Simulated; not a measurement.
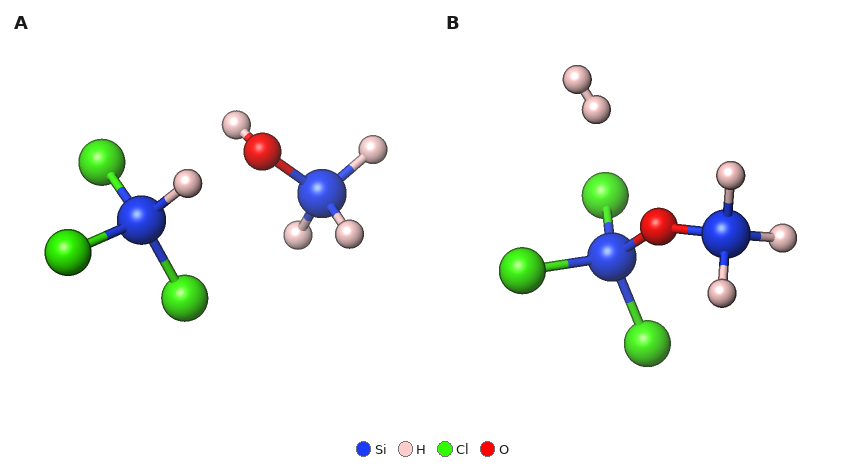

2 stationary structures of one formula. Geometries: PBE0-D4/def2-TZVP. Electronic energies: CCSD(T)/CBS (MP2 limit from def2-TZVPP and def2-QZVPP plus CCSD(T) − MP2), without zero-point energy. Each is one conformer, not always the lowest.

Question: Rank them by energy, lowest first.

Answer: B is lowest; A lies 22.8 kcal/mol above it (a minimum).

Give E(B) − E(A) in kcal/mol at these levels too: PBE0-D4/def2-TZVPP; B97M-V/def2-TZVPP; r2SCAN-D4/def2-TZVPP; RHF-MP2 (frozen core)/def2-QZVPP; ωB97M-V/def2-SVP; PBE0-D4/def2-TZVP; ωB97X-V/def2-TZVPP; ωB97M-V/def2-TZVPP.

```csv
level,E(B) − E(A) (kcal/mol)
PBE0-D4/def2-TZVPP,−20.7
B97M-V/def2-TZVPP,−22.7
r2SCAN-D4/def2-TZVPP,−22.7
RHF-MP2 (frozen core)/def2-QZVPP,−24.3
ωB97M-V/def2-SVP,−18.2
PBE0-D4/def2-TZVP,−21.6
ωB97X-V/def2-TZVPP,−21.7
ωB97M-V/def2-TZVPP,−21.9
```

Time and hardware: 16 of the runs behind this (inputs of 11 atoms) needed 4.3 s to 2.8 min of wall time each (median 8.3 s), on 4 threads of AMD EPYC 7R13, plus one NVIDIA H100 GPU for 14 of the runs. The hosts and some GPUs were shared, and the program was a development build.
